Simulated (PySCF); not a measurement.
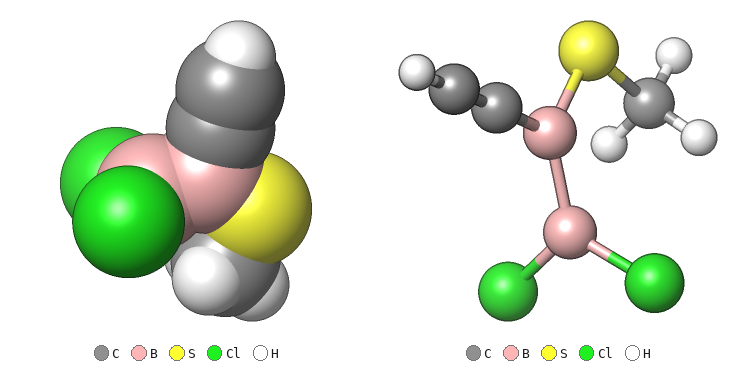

Two views of one molecule.

The computed structure is the end point of a GFN2-xTB optimisation. No frequency run is at hand to confirm it as a minimum.

Question: What is the molecular formula?

Answer: C3H4B2Cl2S, 12 atoms: 3 carbon, 4 hydrogen, 2 boron, 2 chlorine and 1 sulfur.

Question: Write the SMILES.

Answer: C#CB(SC)B(Cl)Cl

The parts below concern this one geometry. Atoms keep their numbers from picture to picture.

**Geometry**

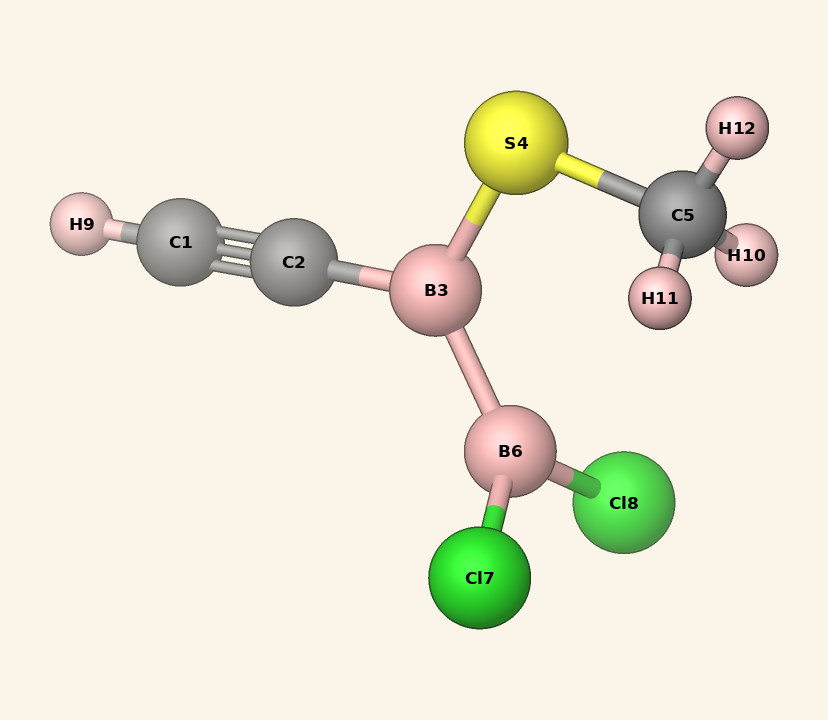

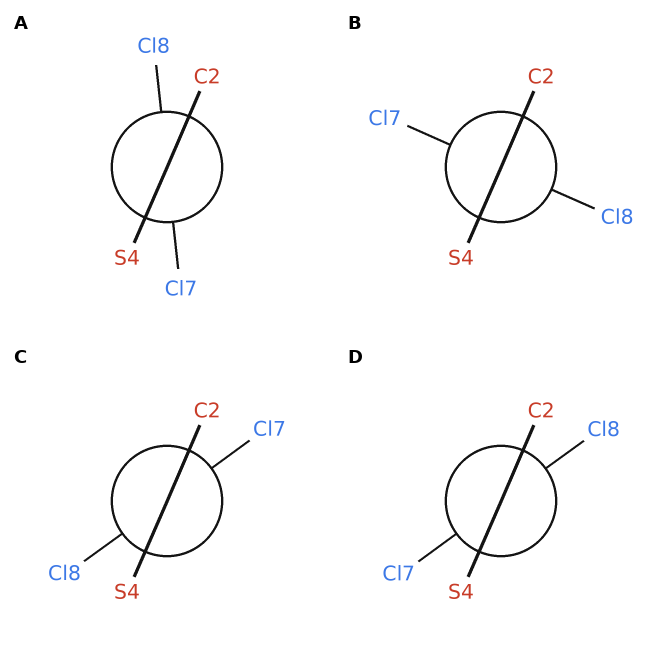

Distant atoms are faded towards the background colour. Bonds that would overlap in a projection are set slightly apart. No frequency run is at hand to confirm it as a minimum.

Question: Which Newman projection shows the view along B3–B6, with B3 in front?

Answer: B. The torsion angle S4–B3–B6–Cl7 is 90°, about perpendicular.

**Quadrupole coupling**

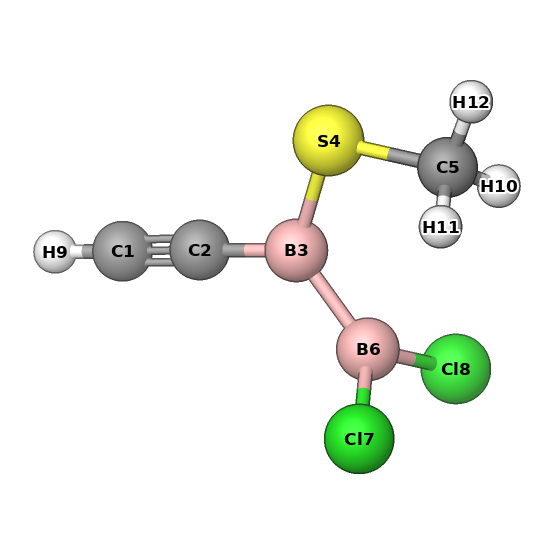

No frequency run is at hand to confirm it as a minimum. Electric field gradients from the ground-state density, B3LYP/pcJ-1 (PySCF 2.14.0), non-relativistic apart from any core potentials.

Give the largest field-gradient component, the quadrupole coupling constant and the asymmetry for 11B at B3 (Q = 40.59 mb), 33S at S4 (Q = −67.81 mb), 11B at B6 (Q = 40.59 mb), 35Cl at Cl7 (Q = −81.7 mb), 35Cl at Cl8 (Q = −81.7 mb).

```csv
atom,V_zz (a.u.),e²qQ/h (MHz),η
B3,0.399,3.81,0.39
S4,1.843,−29.4,0.33
B6,0.376,3.59,0.78
Cl7,1.974,−37.9,0.76
Cl8,1.975,−37.9,0.76
```

**Spin–spin coupling**

No frequency run is at hand to confirm it as a minimum. Properties computed with B3LYP/pcJ-1 indirect spin-spin coupling, non-relativistic, gas phase (PySCF 2.14.0). Isotopes: 11B, 13C, 1H, 33S.

Give the spin–spin coupling constants of these pairs, with the number of bonds between them: B3/B6, B3/S4, C2/B6, B3/H11, B3/H9.

```tsv
pair	bonds apart	J (Hz)
B3, B6	1	111.9
B3, S4	1	−5.9
C2, B6	2	3.2
B3, H11	3	2.6
B3, H9	3	3.6
```

**Electronic properties**

No frequency run is at hand to confirm it as a minimum. Method: B3LYP/pcJ-1, gas phase (PySCF 2.14.0).

Question: Estimate the dipole moment.

Answer: 0.88 D.

The geometry is semi-empirical. Around B such bond lengths and angles can be off by a tenth of an ångström or more and by several degrees, and values that hang on the shape move with them.

Run time: the B3LYP/pcJ-1 indirect spin-spin coupling run behind this (12 atoms in its input) took 2.6 min of wall time on one thread of Intel Xeon at 2.5 GHz, with a peak memory of 1.1 GiB. The host was shared, so the time is rough.
